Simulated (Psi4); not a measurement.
**C3H4N2 (imidazole) at PBE0/def2-SVP**

What is the vertical singlet–triplet gap of C3H4N2 (imidazole) at PBE0/def2-SVP? 

The results are computed with Psi4 1.11.

2 further runs of the same task are left out: 2 set aside as unsound or not needed. Runs told in other sessions of the task aren't counted.

**1. The system as given**

C3H4N2: 9 atoms, total charge 0, spin state singlet. SMILES: `c1c[nH]cn1`. The coordinates come from a PBE0-D4/def2-TZVP relaxation.

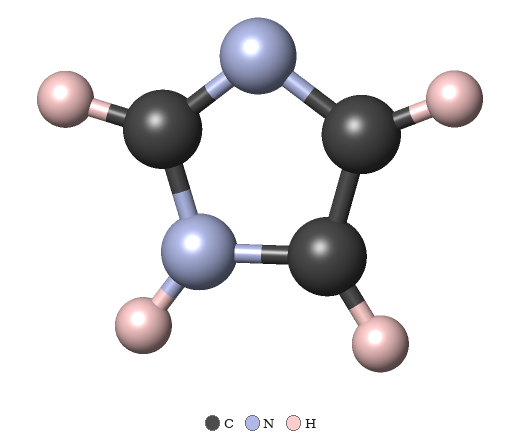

The structure, seen from a chosen angle (carbon dark grey, nitrogen light blue, hydrogen pink).

**2. Energy and gradient at PBE0/def2-SVP**

Contents of input.in:

```
memory 2200 MB

molecule mol {
  0 1
  C
  C 1 r2
  N 2 r3 1 a3
  C 3 r4 2 a4 1 d4
  N 4 r5 3 a5 2 d5
  H 1 r6 2 a6 3 d6
  H 2 r7 1 a7 6 d7
  H 3 r8 4 a8 5 d8
  H 4 r9 5 a9 1 d9

  r2 = 1.365305
  r3 = 1.368629
  a3 = 105.06607
  r4 = 1.355261
  a4 = 107.35053
  d4 = -0.00015
  r5 = 1.306562
  a5 = 111.60521
  d5 = -5e-05
  r6 = 1.078895
  a6 = 127.84913
  d6 = -179.99945
  r7 = 1.077091
  a7 = 132.54739
  d7 = -0.00103
  r8 = 1.004409
  a8 = 126.41978
  d8 = 179.99949
  r9 = 1.079825
  a9 = 125.93693
  d9 = -179.99883
  symmetry c1
}

set basis def2-SVP
set reference rks
set puream true
set e_convergence 1e-09
set d_convergence 1e-08
set scf_type pk
set dft_radial_points 99
set dft_spherical_points 590

e, wfn = gradient("pbe0", return_wfn=True)
oeprop(wfn, "QUADRUPOLE", "MULLIKEN_CHARGES", "MAYER_INDICES", title="PBE0")
```

Started as:

```sh
psi4 -n 1 input.in input.out
```

input.out:

```text
[...]
  Running in c1 symmetry.
[...]
  Nuclear repulsion =  164.120480491587728
[...]
  Multiplicity = 1
[...]
  Nalpha       = 18
  Nbeta        = 18
[...]
    Number of basis functions: 90
[...]
   @RKS iter   1:  -225.56995767396194    1.36849e-01   7.14644e-03 ADIIS/DIIS
[...]
   @RKS iter  12:  -225.79674644689436   -8.95284e-12   5.55645e-09 DIIS
[...]
    Orbital Energies [Eh]
    ---------------------
    Doubly Occupied:
       1A    -14.452472     2A    -14.363427     3A    -10.280734
       4A    -10.259111     5A    -10.238744     6A     -1.042643
       7A     -0.888857     8A     -0.760580     9A     -0.632992
      10A     -0.607272    11A     -0.578148    12A     -0.456537
      13A     -0.453332    14A     -0.451485    15A     -0.418632
      16A     -0.297897    17A     -0.276518    18A     -0.244143
[...]
  @RKS Final Energy:  -225.79674644689436
   => Energetics <=
    Nuclear Repulsion Energy =            164.1204804915877276
    One-Electron Energy =                -629.4371031056939501
    Two-Electron Energy =                 263.3085600945623241
    DFT Exchange-Correlation Energy =     -23.7886839273504194
    Empirical Dispersion Energy =           0.0000000000000000
    VV10 Nonlocal Energy =                  0.0000000000000000
    Total Energy =                       -225.7967464468943035
[...]
  -Total Gradient:
     Atom            X                  Y                   Z
    ------   -----------------  -----------------  -----------------
       1        0.000000558548     0.006183128816     0.004584527636
       2       -0.000001066859     0.003007352405    -0.003325360870
       3        0.000000070152    -0.001483769863     0.000807495183
       4       -0.000000108366    -0.004478479461     0.001717751781
       5       -0.000000782106    -0.001482022844     0.002742397579
       6        0.000000241515    -0.006207649343     0.004602048562
       7        0.000000577628    -0.005511386956    -0.004944209208
       8       -0.000000187698     0.002193398649    -0.006014338644
       9        0.000000697319     0.007777256363    -0.000170833369
[...]
 Multipole Moments:
 ------------------------------------------------------------------------------------
     Multipole            Electronic (a.u.)      Nuclear  (a.u.)        Total (a.u.)
 ------------------------------------------------------------------------------------
 L = 1.  Multiply by 2.5417464519 to convert [e a0] to [Debye]
 Dipole X            :         -0.0000259            0.0000398            0.0000139
 Dipole Y            :         -0.6715372            0.5721167           -0.0994204
 Dipole Z            :         -0.3815801            1.8727979            1.4912178
 Magnitude           :                                                    1.4945284
 L = 2.  Multiply by 1.3450342976 to convert [e a0^2] to [Debye ang]
 Quadrupole XX       :        -23.2580131            0.0000000          -23.2580131
 Quadrupole XY       :         -0.0002311            0.0002507            0.0000196
[...]
```

Run time: 25 s. Hardware: 1 thread of AMD EPYC 7R43 (Zen 3), shared host; peak memory 0.91 GiB.

**3. The triplet: the energy at UPBE0/def2-SVP**

Contents of c3h4n2.xyz:

```xyz
9
C3H4N2
C      0.001410     1.139060    -0.466270
C      0.708380    -0.004470    -0.704160
N      0.203350    -0.924240     0.174540
C     -0.767960    -0.307830     0.891010
N     -0.915140     0.938890     0.528890
H      0.102920     2.094350    -0.957320
H      1.499340    -0.241150    -1.395890
H      0.499250    -1.879370     0.269450
H     -1.331530    -0.815240     1.659740
```

Contents of run.py:

```python
import psi4

psi4.set_memory('2200 MB')
psi4.set_num_threads(1)
psi4.core.set_output_file('c3h4n2.out', False)

with open('c3h4n2.xyz') as f:
    atoms = ''.join(f.readlines()[2:])
m = psi4.geometry('0 3\n' + atoms + 'symmetry c1')

psi4.set_options({
    'basis': 'def2-SVP',
    'reference': 'uks',
    'puream': True,
    'e_convergence': 1e-09,
    'd_convergence': 1e-08,
    'scf_type': 'pk',
    'dft_radial_points': 99,
    'dft_spherical_points': 590,
    'maxiter': 100,
})

result, w = psi4.energy("PBE0", return_wfn=True)
psi4.oeprop(w, "DIPOLE", "LOWDIN_CHARGES", "MULLIKEN_CHARGES", title="PBE0")
print(f'PBE0 energy: {result:.10f} Eh')
```

Started as:

```sh
python run.py
```

c3h4n2.out (excerpt; [...] marks lines left out):

```text
[...]
  Running in c1 symmetry.
[...]
  Nuclear repulsion =  164.120452134819942
[...]
  Multiplicity = 3
[...]
  Nalpha       = 19
  Nbeta        = 17
[...]
    Number of basis functions: 90
[...]
   @UKS iter   1:  -225.39633012906177    3.10475e-01   7.20514e-03 ADIIS/DIIS
[...]
   @UKS iter  18:  -225.62432018593347   -1.33582e-12   9.78333e-09 DIIS
[...]
   @S^2 Observed:                2.033657343E+00
[...]
  @UKS Final Energy:  -225.62432018593347
   => Energetics <=
    Nuclear Repulsion Energy =            164.1204521348199421
    One-Electron Energy =                -629.2578981394706261
    Two-Electron Energy =                 263.3493517121272021
    DFT Exchange-Correlation Energy =     -23.8362258934100311
    Empirical Dispersion Energy =           0.0000000000000000
    VV10 Nonlocal Energy =                  0.0000000000000000
    Total Energy =                       -225.6243201859334704
  UHF NO Occupations:
  HONO-2 :   17  A 1.9864099
  HONO-1 :   18  A 1.0000000
[...]
 Multipole Moments:
 ------------------------------------------------------------------------------------
     Multipole            Electronic (a.u.)      Nuclear  (a.u.)        Total (a.u.)
 ------------------------------------------------------------------------------------
 L = 1.  Multiply by 2.5417464519 to convert [e a0] to [Debye]
 Dipole X            :         -0.6250321            1.2681028            0.6430707
 Dipole Y            :          0.3339101           -1.2994176           -0.9655076
 Dipole Z            :          0.4866854           -0.7335674           -0.2468820
 Magnitude           :                                                    1.1860419
[...]
  Mulliken Charges: (a.u.)
   Center  Symbol    Alpha    Beta     Spin     Total
       1     C     3.27264  2.68903  0.58361  0.03833
       2     C     3.43559  2.54506  0.89053  0.01934
       3     N     3.70612  3.51504  0.19108 -0.22116
       4     C     3.26795  2.59249  0.67546  0.13957
       5     N     3.50721  3.71469 -0.20748 -0.22190
       6     H     0.46205  0.49650 -0.03444  0.04145
       7     H     0.45951  0.50729 -0.04778  0.03320
       8     H     0.42801  0.44046 -0.01245  0.13153
       9     H     0.46091  0.49944 -0.03853  0.03964
   Total alpha = 19.00000, Total beta = 17.00000, Total charge =  0.00000
[...]
```

Standard output:

```text
PBE0 energy: -225.6243201859 Eh
```

Run time: 42 s. Hardware: 1 thread of AMD EPYC 7R43 (Zen 3), shared host; peak memory 0.92 GiB.

**4. Results**

Level: PBE0/def2-SVP.

| quantity | value |
| --- | --- |
| singlet: total energy | -225.79675 Eh |
| singlet: dipole moment | 3.80 D |
| singlet: HOMO energy | -6.64 eV |
| singlet: LUMO energy | 0.92 eV |
| singlet: HOMO–LUMO gap | 7.57 eV |
| singlet: largest force on an atom | 0.400 eV/Å |
| triplet: total energy | -225.62432 Eh |
| triplet: dipole moment | 3.01 D |
| triplet: HOMO energy (highest over α and β) | -1.90 eV |
| triplet: ⟨S²⟩ | 2.034 |
| vertical energy of the triplet above the singlet | 4.692 eV |

What this shows: At this shape the triplet lies 4.69 eV (453 kJ/mol) above the singlet. The largest force (singlet) is 0.40 eV/Å: the shape isn't a stationary point for this species at this level. Mulliken charges (triplet) run from -0.22 on N5 to +0.14 on C4.
